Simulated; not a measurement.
**B3LYP/6-31G(d) (spherical functions) run of C5H10O2 (ethyl propionate)**

Aim: the vertical ionisation energy of C5H10O2 (ethyl propionate) at B3LYP/6-31G* (spherical functions), from 2 runs. 

The results are computed with an electronic-structure code.

27 further runs of the same task are left out: 27 set aside as unsound or not needed. Runs told in other sessions of the task aren't counted.

## (1) The structure to begin with

C5H10O2 has 17 atoms, charge 0, and is taken as a singlet. As SMILES, `CCOC(=O)CC`. The shape is that of a PBE0-D4/def2-TZVP optimisation. This is one conformer, not always the lowest.

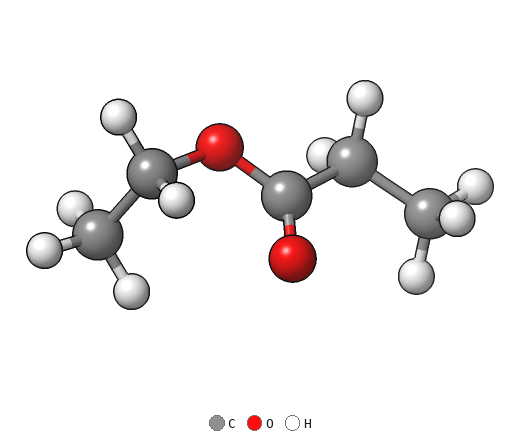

Viewed from a chosen angle; carbon grey, oxygen red, hydrogen white.

## (2) A single-point energy at B3LYP/6-31G(d) (spherical functions)

Contents of job.yaml:

```yaml
crystal:
  periodic: [false, false, false]
  atoms:
    - {symbol: C, position_ang: [1.084350, -0.405420, -2.437660]}
    - {symbol: C, position_ang: [1.671310, -0.558380, -1.055810]}
    - {symbol: O, position_ang: [0.658770, -0.851010, -0.085100]}
    - {symbol: C, position_ang: [0.003110, 0.198930, 0.429400]}
    - {symbol: O, position_ang: [0.230350, 1.341430, 0.132280]}
    - {symbol: C, position_ang: [-1.037330, -0.251720, 1.417480]}
    - {symbol: C, position_ang: [-1.794120, 0.898890, 2.045980]}
    - {symbol: H, position_ang: [0.528400, -1.300280, -2.724750]}
    - {symbol: H, position_ang: [0.416950, 0.456180, -2.480320]}
    - {symbol: H, position_ang: [1.885320, -0.252700, -3.164940]}
    - {symbol: H, position_ang: [2.201500, 0.345890, -0.752310]}
    - {symbol: H, position_ang: [2.353320, -1.408100, -1.005820]}
    - {symbol: H, position_ang: [-0.531080, -0.863190, 2.170990]}
    - {symbol: H, position_ang: [-1.709430, -0.937760, 0.892080]}
    - {symbol: H, position_ang: [-1.117510, 1.568040, 2.579290]}
    - {symbol: H, position_ang: [-2.305490, 1.492400, 1.286940]}
    - {symbol: H, position_ang: [-2.538430, 0.526800, 2.752260]}
basis:
  gaussian: {orbitals: 6-31G_st_-spherical.json}
hamiltonian: {xc: {name: B3LYP}}
accuracy: high
output: {orbitals: {seedname: orbitals}}
```

The basis set 6-31G* is read from a file made from the Basis Set Exchange's data (not shown).

Command:

```bash
dft run job.yaml --threads 1 --pin off --max-ram 3480MiB --events-out events.jsonl --progress --plain --runs-dir runs
```

Output:

```text
Warning: RAYON_NUM_THREADS=1 ignored (pool sized by the plan → 1); use --threads N
Functional definition: B3LYP
  name "B3LYP"
  parameter a0 = 0.2
  parameter ax = 0.72
  parameter ac = 0.81
  exchange = (1 - a0 - ax)*slater_x + ax*b88_x + a0*exact_x
  correlation = (1 - ac)*vwn_rpa_c + ac*lyp_c
3009 factors; integrals over basis functions are off by at most 7.7e-9 eV
mean field evaluation 1: about -9432.0531 eV, gradient 7.0e1 eV
mean field evaluation 2: about -9424.2989 eV, gradient 9.5e1 eV
mean field evaluation 4: about -9442.3276 eV, gradient 4.5e0 eV
mean field evaluation 8: about -9442.7557 eV, gradient 1.2e0 eV
mean field evaluation 16: about -9442.7594 eV, gradient 2.7e-4 eV
mean field -9442.75935581 eV, -347.0150057938 hartree, gradient 8.5e-8 eV, S^2 0.000000; 0 other end points of the search recorded, 0 dependent functions left out
reference -9442.75939760 eV, -347.0150073294 hartree; 28, 28 occupied and 90, 90 virtual orbitals, 3009 factors
Total energy: -9442.75939760 eV, -347.0150073294 hartree
```

Run time: 8.1 s. Hardware: 1 thread of AMD EPYC 9R45 (Zen 5), shared host; peak memory 0.55 GiB.

## (3) The doublet cation

job.yaml: that of step 2 with these lines changed.

```diff
@@ -22,2 +22,4 @@
   gaussian: {orbitals: 6-31G_st_-spherical.json}
+total_charge: 1
+magnetization: {spin_polarized: true, initial_magnetization: 1}
 hamiltonian: {xc: {name: B3LYP}}
```

The basis set 6-31G* is read from a file made from the Basis Set Exchange's data (not shown).

Command:

```bash
dft run job.yaml --threads 1 --pin off --max-ram 3480MiB --events-out events.jsonl --progress --plain --runs-dir runs
```

Output, cut to the lines that bear on the results:

```text
Warning: RAYON_NUM_THREADS=1 ignored (pool sized by the plan → 1); use --threads N
[... 7 set-up lines as earlier in the session ...]
3008 factors; integrals over basis functions are off by at most 7.7e-9 eV
mean field evaluation 1: about -9417.3066 eV, gradient 5.7e1 eV
mean field evaluation 2: about -9403.2381 eV, gradient 8.2e1 eV
mean field evaluation 4: about -9431.7111 eV, gradient 1.3e1 eV
mean field evaluation 8: about -9432.4572 eV, gradient 5.1e-1 eV
mean field evaluation 16: about -9432.8577 eV, gradient 8.7e-3 eV
mean field evaluation 32: about -9432.8577 eV, gradient 1.6e-5 eV
mean field -9432.85769814 eV, -346.6511265860 hartree, gradient 6.4e-8 eV, S^2 0.755380; 7 other end points of the search recorded, 0 dependent functions left out
reference -9432.85773860 eV, -346.6511280729 hartree; 28, 27 occupied and 90, 91 virtual orbitals, 3008 factors
Total energy: -9432.85773860 eV, -346.6511280729 hartree
```

Wall time 22 s (1 thread of AMD EPYC 9R45 (Zen 5), shared host); peak memory 0.76 GiB.

## (4) Results

Level: B3LYP/6-31G* (spherical functions).

| quantity | value |
| --- | --- |
| singlet C5H10O2: total energy | -347.01501 Eh |
| singlet C5H10O2: HOMO energy | -7.26 eV |
| singlet C5H10O2: LUMO energy | 0.59 eV |
| singlet C5H10O2: HOMO–LUMO gap | 7.85 eV |
| doublet cation: total energy | -346.65113 Eh |
| doublet cation: HOMO energy (highest over α and β) | -14.27 eV |
| doublet cation: LUMO energy (lowest over α and β) | -12.45 eV |
| doublet cation: ⟨S²⟩ | 0.755 |
| vertical ionisation energy (to the doublet cation) | 9.902 eV |

What this shows: The vertical ionisation energy comes to 9.90 eV (228 kcal/mol). −ε(HOMO) before ionisation, 7.26 eV, is 2.64 eV below this ionisation energy.
